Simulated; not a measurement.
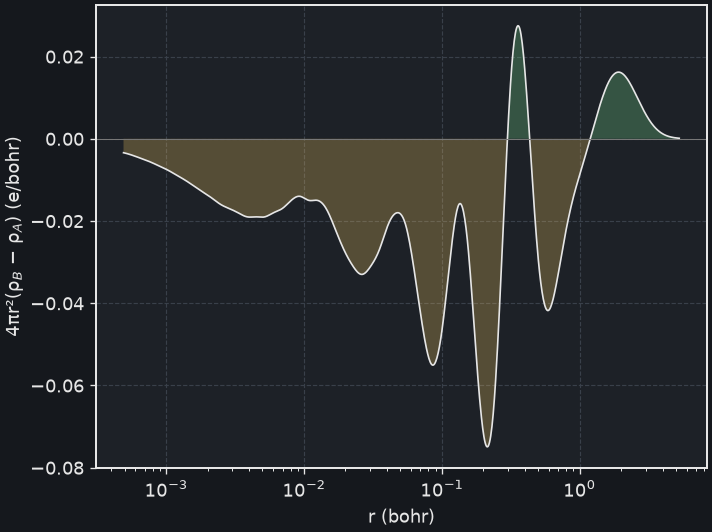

No²⁺ (Z = 102, 100 electrons) in [Rn] 5f14 was computed by two methods: Slater X-alpha with alpha = 0.677; Slater X-alpha with alpha = 0.687. Both runs are Dirac and spherical. Computed with the in-house radial solver.

The plot shows the radial density of run B less that of run A; on the logarithmic r axis, areas aren't charges.

A is Slater X-alpha with alpha = 0.687 and B is Slater X-alpha with alpha = 0.677.

How do the two densities differ?

Answer. B holds 0.027 electrons more than A where the difference is positive (most at r = 0.36 bohr) and as many fewer where it is negative (most at r = 0.21 bohr), out of 100 electrons.

Two timed runs behind this needed 0.29 s of wall time each, on one thread (processor not recorded).
